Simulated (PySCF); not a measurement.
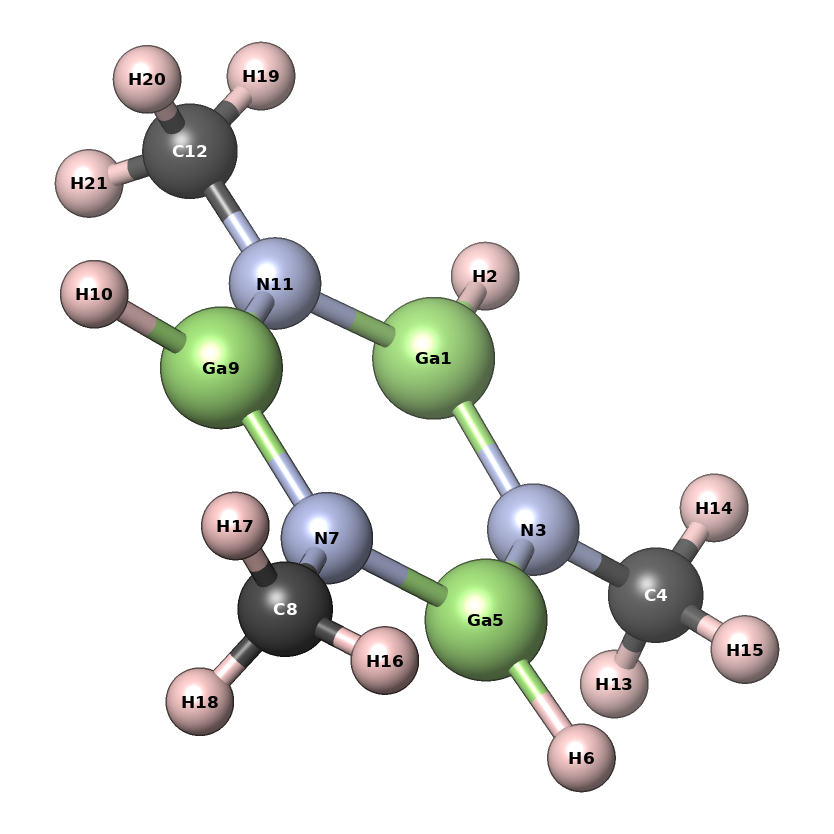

Computed geometry: PBE0-D3(BJ)/def2-SVP optimisation. No frequency run is at hand to confirm it as a minimum. Properties computed with delta-SCF UKS SCAN, pcX-2 on the ionised atom (unc-x2c-TZVPall on a metal), pcseg-1 elsewhere, spin-free X2C (PySCF 2.14.0).

Give the core-electron binding energies (to vacuum) of N3 1s, C4 1s.

```json
{"atom": "N3", "level": "1s", "binding energy (eV)": "403.0"}
{"atom": "C4", "level": "1s", "binding energy (eV)": "291.1"}
```

The PySCF run behind this (21 atoms in its input) took 38 s of wall time on 2 threads of Intel Xeon Platinum 8259CL, with a peak memory of 1.1 GiB. The host was shared, so the time is rough.
